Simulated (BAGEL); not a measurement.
# SiH2SF (SMILES F[SiH]S): levels of theory compared

We compute a comparison of 3 runs (UHF/STO-3G, UHF/3-21G, UHF/def2-SVP) of SiH2SF. 

The calculation is run with BAGEL 1.2.2.

3 further runs of the same task are left out: 3 set aside as unsound or not needed.

## (1) The structure to begin with

SiH2SF has 5 atoms, charge 0, and is taken as a doublet. As SMILES, `F[SiH]S`. The coordinates come from a PBE0-D4/def2-TZVP relaxation. This is one conformer, not always the lowest.

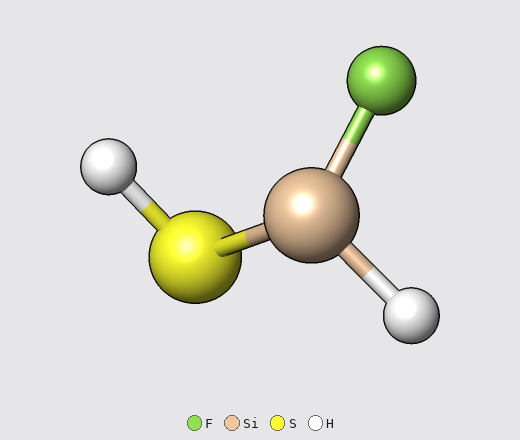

The structure, seen from a chosen angle (fluorine green, silicon light orange, sulfur yellow, hydrogen white).

## (2) A single-point energy at UHF/STO-3G (density fitting with qzvpp-jkfit) (run 1)

File hf.json:

```json
{ "bagel" : [

{
  "title" : "molecule",
  "basis" : "sto-3g",
  "df_basis" : "qzvpp-jkfit",
  "geometry" : [
    { "atom" : "F", "xyz" : [    -2.34760676,    -0.99626361,     2.14332737 ] },
    { "atom" : "Si", "xyz" : [    -1.18939362,    -0.31747399,    -0.57315393 ] },
    { "atom" : "S", "xyz" : [     2.64693938,     0.82864491,    -0.36244947 ] },
    { "atom" : "H", "xyz" : [    -1.17503170,    -2.67679706,    -2.10798949 ] },
    { "atom" : "H", "xyz" : [     2.15939004,     3.02261694,     0.82203086 ] }
  ]
},

{
  "title" : "uhf",
  "nopen" : 1
},

{
  "title" : "print",
  "file" : "orbitals.molden",
  "orbitals" : true
}

]}
```

Command:

```sh
$ BAGEL_NUM_THREADS=1 BAGEL hf.json > hf.out
```

Standard output:

```text
* using 1 threads per process

  ===============================================================
  ===============================================================

  *** Geometry ***

  { "atom" : "F", "xyz" : [     -2.347607,     -0.996264,      2.143327 ] },
  { "atom" : "Si", "xyz" : [     -1.189394,     -0.317474,     -0.573154 ] },
  { "atom" : "S", "xyz" : [      2.646939,      0.828645,     -0.362449 ] },
  { "atom" : "H", "xyz" : [     -1.175032,     -2.676797,     -2.107989 ] },
  { "atom" : "H", "xyz" : [      2.159390,      3.022617,      0.822031 ] },

  Number of auxiliary basis functions:      369

  Since a DF basis is specified, we compute 2- and 3-index integrals:
    o Being stored without compression. Storage requirement is 0.002 GB

  Number of basis functions:       25
  Number of electrons      :       41

    * METHOD: MOLECULE                             0.09

  *** Open-shell HF ***

  === Nuclear Repulsion ===
   142.4844049187

      * DIIS with orbital gradients will be used.

  === UHF iteration (sto-3g) ===
      0       -777.88527415          0.02980453           0.02
      1       -777.95560931          0.00649425           0.02
      2       -777.96053212          0.00218802           0.02
      3       -777.96135130          0.00100882           0.02
      4       -777.96171503          0.00018541           0.02
      5       -777.96175383          0.00004981           0.02
      6       -777.96176002          0.00002446           0.02
      7       -777.96176235          0.00001134           0.02
      8       -777.96176287          0.00000237           0.02
      9       -777.96176288          0.00000059           0.02
     10       -777.96176288          0.00000035           0.02
     11       -777.96176288          0.00000012           0.02
     12       -777.96176288          0.00000003           0.02
     13       -777.96176288          0.00000001           0.02
     14       -777.96176288          0.00000001           0.02
    * SCF iteration converged.

    * S^2 (UHF) is 0.7537

    * Permanent dipole moment:
           (    0.412561,    -0.400058,     0.261211) a.u.

    * METHOD: UHF                                  0.34

    * METHOD: PRINT                                0.00

  ===============================================================
```

It took 0.54 s on 1 thread of Arm Neoverse V1, shared host.

## (3) The energy at UHF/3-21G (density fitting with qzvpp-jkfit) (run 2)

File job.json:

```json
{ "bagel": [

{
  "title": "molecule",
  "basis": "3-21g",
  "df_basis": "qzvpp-jkfit",
  "angstrom": "true",
  "geometry": [
    { "atom": "F", "xyz": [   -1.242300,   -0.527200,    1.134200 ] },
    { "atom": "Si", "xyz": [   -0.629400,   -0.168000,   -0.303300 ] },
    { "atom": "S", "xyz": [    1.400700,    0.438500,   -0.191800 ] },
    { "atom": "H", "xyz": [   -0.621800,   -1.416500,   -1.115500 ] },
    { "atom": "H", "xyz": [    1.142700,    1.599500,    0.435000 ] }
  ]
},
{ "title": "uhf", "nopen": 1 },
{ "title": "print", "file": "orbitals.molden", "orbitals": "true" }

]}
```

Command:

```sh
$ BAGEL_NUM_THREADS=1 BAGEL job.json > job.out
```

Standard output:

```text
* using 1 threads per process

  ===============================================================
  ===============================================================

  *** Geometry ***

  { "atom" : "F", "xyz" : [     -2.347607,     -0.996264,      2.143327 ] },
  { "atom" : "Si", "xyz" : [     -1.189394,     -0.317474,     -0.573154 ] },
  { "atom" : "S", "xyz" : [      2.646939,      0.828645,     -0.362449 ] },
  { "atom" : "H", "xyz" : [     -1.175032,     -2.676797,     -2.107989 ] },
  { "atom" : "H", "xyz" : [      2.159390,      3.022617,      0.822031 ] },

  Number of auxiliary basis functions:      369

  Since a DF basis is specified, we compute 2- and 3-index integrals:
    o Being stored without compression. Storage requirement is 0.004 GB

  Number of basis functions:       39
  Number of electrons      :       41

    * METHOD: MOLECULE                             0.09

  *** Open-shell HF ***

  === Nuclear Repulsion ===
   142.4844046987

      * DIIS with orbital gradients will be used.

  === UHF iteration (3-21g) ===
      0       -782.93954836          0.05041389           0.03
      1       -783.01978143          0.03063059           0.03
      2       -783.03914467          0.01792757           0.03
      3       -783.04804532          0.00115615           0.03
      4       -783.04837524          0.00041943           0.03
      5       -783.04842763          0.00013988           0.03
      6       -783.04844256          0.00003943           0.03
      7       -783.04844598          0.00001520           0.03
      8       -783.04844674          0.00000763           0.03
      9       -783.04844694          0.00000350           0.03
     10       -783.04844696          0.00000138           0.03
     11       -783.04844696          0.00000063           0.03
     12       -783.04844696          0.00000028           0.03
     13       -783.04844696          0.00000015           0.03
     14       -783.04844696          0.00000007           0.03
     15       -783.04844696          0.00000005           0.03
     16       -783.04844696          0.00000002           0.03
     17       -783.04844696          0.00000001           0.03
     18       -783.04844696          0.00000001           0.03
    * SCF iteration converged.

    * S^2 (UHF) is 0.7529

    * Permanent dipole moment:
           (    0.558196,    -0.505978,     0.438907) a.u.

    * METHOD: UHF                                  0.63

    * METHOD: PRINT                                0.00

  ===============================================================
```

It took 0.85 s on 1 thread of Arm Neoverse V1, shared host.

## (4) The energy at UHF/def2-SVP (density fitting with qzvpp-jkfit) (run 3)

File hf.json:

```json
{ "bagel": [

{
  "title": "molecule",
  "basis": "svp",
  "df_basis": "qzvpp-jkfit",
  "angstrom": true,
  "geometry": [
    { "atom": "F", "xyz": [      -1.242300,      -0.527200,       1.134200 ] },
    { "atom": "Si", "xyz": [      -0.629400,      -0.168000,      -0.303300 ] },
    { "atom": "S", "xyz": [       1.400700,       0.438500,      -0.191800 ] },
    { "atom": "H", "xyz": [      -0.621800,      -1.416500,      -1.115500 ] },
    { "atom": "H", "xyz": [       1.142700,       1.599500,       0.435000 ] }
  ]
},

{ "title": "uhf", "nopen": 1 },

{ "title": "print", "file": "orbitals.molden", "orbitals": true }

]}
```

Command:

```sh
$ BAGEL_NUM_THREADS=1 BAGEL hf.json > hf.out
```

Standard output:

```text
* using 1 threads per process

  ===============================================================
  ===============================================================

  *** Geometry ***

  { "atom" : "F", "xyz" : [     -2.347607,     -0.996264,      2.143327 ] },
  { "atom" : "Si", "xyz" : [     -1.189394,     -0.317474,     -0.573154 ] },
  { "atom" : "S", "xyz" : [      2.646939,      0.828645,     -0.362449 ] },
  { "atom" : "H", "xyz" : [     -1.175032,     -2.676797,     -2.107989 ] },
  { "atom" : "H", "xyz" : [      2.159390,      3.022617,      0.822031 ] },

  Number of auxiliary basis functions:      369

  Since a DF basis is specified, we compute 2- and 3-index integrals:
    o Being stored without compression. Storage requirement is 0.011 GB

  Number of basis functions:       60
  Number of electrons      :       41

    * METHOD: MOLECULE                             0.10

  *** Open-shell HF ***

  === Nuclear Repulsion ===
   142.4844046987

      * DIIS with orbital gradients will be used.

  === UHF iteration (svp) ===
      0       -786.66670554          0.03949078           0.05
      1       -786.75969411          0.02615130           0.05
      2       -786.79111116          0.01615415           0.05
      3       -786.80978920          0.00119998           0.05
      4       -786.81029950          0.00036870           0.05
      5       -786.81035438          0.00013132           0.05
      6       -786.81036978          0.00003626           0.05
      7       -786.81037266          0.00001424           0.05
      8       -786.81037339          0.00000488           0.05
      9       -786.81037351          0.00000156           0.05
     10       -786.81037352          0.00000077           0.05
     11       -786.81037352          0.00000044           0.05
     12       -786.81037353          0.00000020           0.05
     13       -786.81037353          0.00000009           0.05
     14       -786.81037353          0.00000005           0.05
     15       -786.81037353          0.00000002           0.05
     16       -786.81037353          0.00000001           0.05
    * SCF iteration converged.

    * S^2 (UHF) is 0.7542

    * Permanent dipole moment:
           (    0.141279,    -0.458466,     0.377220) a.u.

    * METHOD: UHF                                  0.90

    * METHOD: PRINT                                0.01

  ===============================================================
```

Wall time 1.1 s (1 thread of Arm Neoverse V1, shared host).

## (5) The series

```csv
run,level,energy (Eh),dipole moment (D),⟨S²⟩,wall time
1,UHF/STO-3G (density fitting with qzvpp-jkfit),-777.961763,1.60,0.754,0.54 s
2,UHF/3-21G (density fitting with qzvpp-jkfit),-783.048447,2.22,0.753,0.85 s
3,UHF/def2-SVP (density fitting with qzvpp-jkfit),-786.810374,1.55,0.754,1.1 s
```

## (6) Results

| quantity | value |
| --- | --- |
| run 3: total energy | -786.81037 Eh |
| run 3: dipole moment | 1.55 D |
| run 3: ⟨S²⟩ | 0.754 |

The dipole moment (its size) runs from 1.55 D (UHF/def2-SVP) to 2.22 D (UHF/3-21G). In run 1 the basis is minimal, so the values are rough. All runs together took 2.5 s, the longest 1.1 s.
